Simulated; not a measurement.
# Density of states of glassy 58SiO₂-12Al₂O₃-15Na₂O-15K₂O (mol %)

Glassy 58SiO₂-12Al₂O₃-15Na₂O-15K₂O (mol %). The cell has 84 atoms. It was melted and quenched with a classical force field, then relaxed with the functional used here. Computed with r²SCAN (a plane-wave cutoff of 500 eV and the Γ point alone). The curves show what each element contributes.

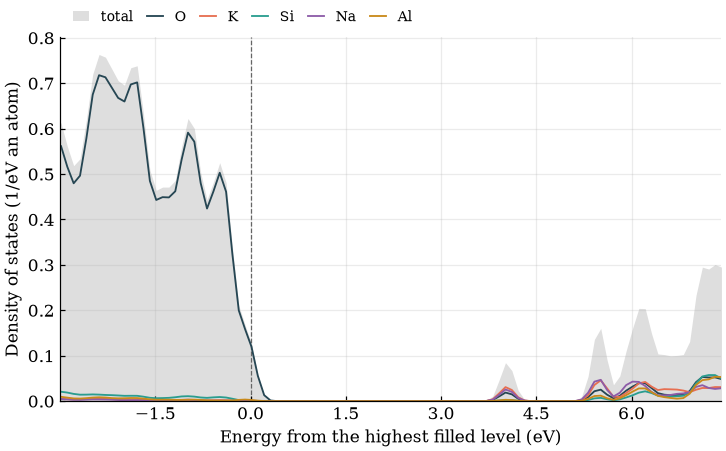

Filled and empty levels are 4.0 eV apart. Only the Γ point was run; other k-points may narrow this a little. The uppermost 1.5 eV of filled states are almost all O p. Above the gap the curves fall short of the total, since atomic orbitals describe the empty states only in part. The lone peak at 4.0 eV is a single level: the Γ point catches only the bottom of that band, and more k-points would fill the empty stretch above it. Gaps from r²SCAN are as a rule too small. This cell is one sample of the disorder; single levels at the edges of the gap, and with them its width, differ from sample to sample.

The run (SCF and DOS, r2SCAN, K8Na8Al6Si15O47, 84 atoms, k-mesh 1×1×1, cutoff 500 eV) took 36 s on 4 threads of Arm Neoverse V2, shared host.
